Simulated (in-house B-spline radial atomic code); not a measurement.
System: a free Pa atom, configuration [Rn] 5f2 6d1 7s2 (high spin). It is put inside a hard spherical wall of varying radius. Level of theory: scalar-relativistic (spin-free one-electron X2C) Hartree-Fock, spin-polarised, average of configuration, Fermi nucleus, hard spherical wall, basis-set limit. Computed with an in-house B-spline radial code. Wanted, and plotted below: the energy of other fillings against the starting one at the same radius, on a scale that is linear within ±10 eV and logarithmic beyond.

Against 5f2 6d1 7s2: 5f2 6d1 7s1 7p1 lies 1.61 eV above it at 8.38 bohr and never crosses it, ending at 86.3 eV at 1.48 bohr; 5f3 7s2 lies 2.55 eV above it at 8.38 bohr and crosses it between 4.28 and 3.68 bohr, ending at −191.3 eV at 1.48 bohr. At the tightest wall the lowest of the fillings run is 5f3 7s2; others weren't tried.

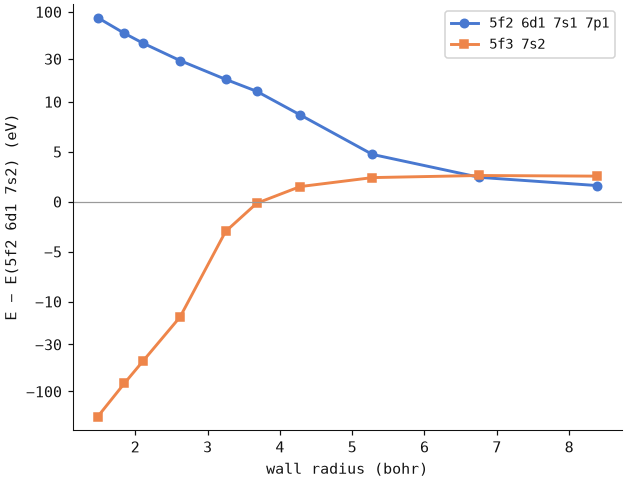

Run times: 30 timed runs behind this took 0.19 to 0.34 s of wall time each (median 0.24 s), on one thread (processor not recorded).
